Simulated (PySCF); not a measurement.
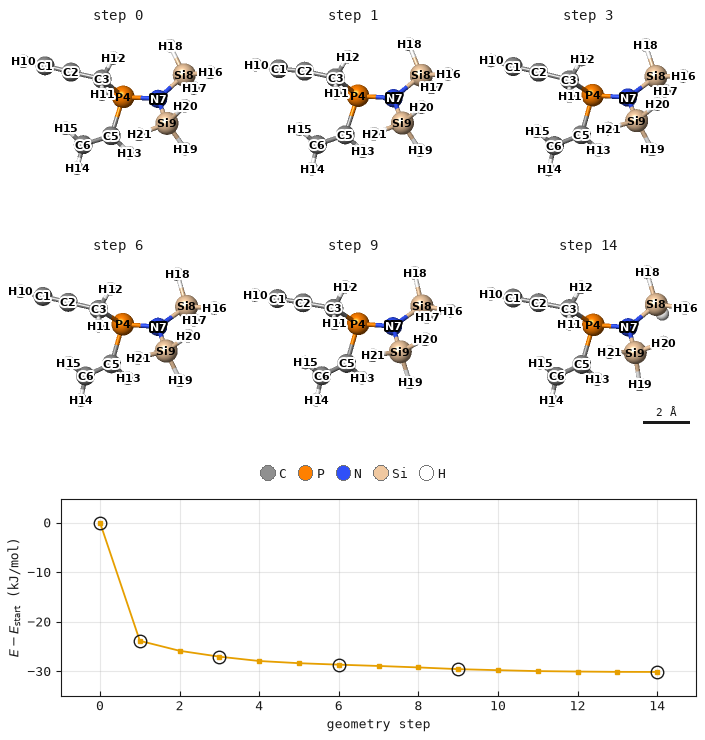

Frames of a relaxation of C5H12NPSi2, marked on the history of the run. The picture is a ball-and-stick view, seen face on.

The start comes from GFN2-xTB. Its atoms were then displaced at random by about 0.01 Å.

Method: PBE0-D3(BJ)/def2-SVP geometry optimisation, gas phase in PySCF 2.14.0, density-fitted response routines. 

> What happens along the run?

The atom that moves furthest after the best rigid fit is H19 (0.73 Å). By element the largest moves are H 0.73 Å, C 0.21 Å, Si 0.10 Å, P 0.09 Å, N 0.07 Å. Some distances before and after: Si9–H21 1.437 → 1.493 Å, C1–H10 1.021 → 1.074 Å, Si8–H18 1.454 → 1.495 Å, Si8–H17 1.464 → 1.494 Å. Bond angles that change, for instance: C3–P4–N7 96.5° → 101.1°, N7–Si9–H19 108.4° → 112.4°, P4–C3–H12 108.3° → 105.0°. Among other motions, groups turn about N7–Si9 by about 25°. After 14 geometry steps the energy has fallen by 30.1 kJ/mol. Cost: 5.8 min on 1 thread of Arm Neoverse V2, with other jobs on the host. From step 0 to 1: H atoms move most (0.19 Å), energy −23.9 kJ/mol. From step 1 to 3: H21 moves most (0.30 Å), energy −3.20 kJ/mol. From step 3 to 6: H15 moves most (0.18 Å), energy −1.61 kJ/mol. From step 6 to 9: H19 moves most (0.26 Å), energy −0.90 kJ/mol. From step 9 to 14: H20 moves most (0.26 Å), energy −0.57 kJ/mol.

| step | E − E(0), kJ/mol |
| --- | --- |
| 0 | 0.00 |
| 1 | -23.85 |
| 2 | -25.87 |
| 3 | -27.05 |
| 4 | -27.93 |
| 5 | -28.37 |
| 6 | -28.67 |
| 7 | -28.93 |
| 8 | -29.22 |
| 9 | -29.57 |
| 10 | -29.78 |
| 11 | -29.96 |
| 12 | -30.05 |
| 13 | -30.12 |
| 14 | -30.13 |
